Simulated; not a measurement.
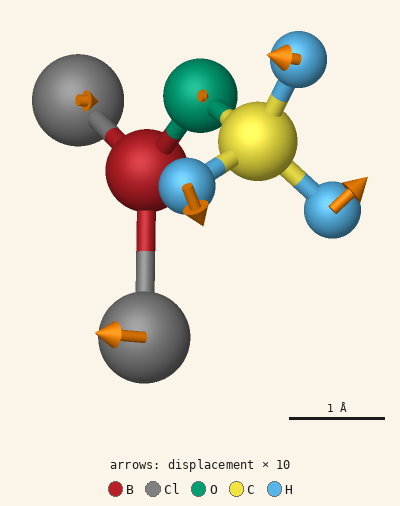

A relaxation of CH$_{3}$BCl$_{2}$O. The starting structure is drawn; orange arrows show the displacements, 10 times their true length. The two geometries are superimposed by the best rigid fit.

The picture is a ball-and-stick view, seen from a free direction.

It is one of the separated products of a reaction.

Method: RKS PBE0-D4/def2-TZVP. (force threshold 0.005 eV/Å; at most 200 steps)

**What happened in the run?**

The largest move after the best rigid fit is that of a Cl atom, 0.060 Å. By element the largest moves are Cl 0.060 Å, H 0.052 Å, O 0.010 Å, C 0.007 Å, B 0.005 Å. The energy falls by less than 0.0005 eV in 5 accepted moves (7 points after the start). Largest force component: 0.018 eV/Å at the start, 0.0047 eV/Å at the end. The line search rejected the trial steps at points 1, 4 of the run, counted from 0. The forces were under the threshold at step 5 (counted from 0), but the run went on from there.

A run of the PBE0-D4/def2-TZVP relaxation behind this (8 atoms in its input) needed 25 s on 4 threads of Arm Neoverse V1. Launch command: `dft run in.yaml --threads 4 --pin off --events-out ev --progress --plain --max-ram 9574MiB`. The host was shared, so the time is rough. The program was a development build.
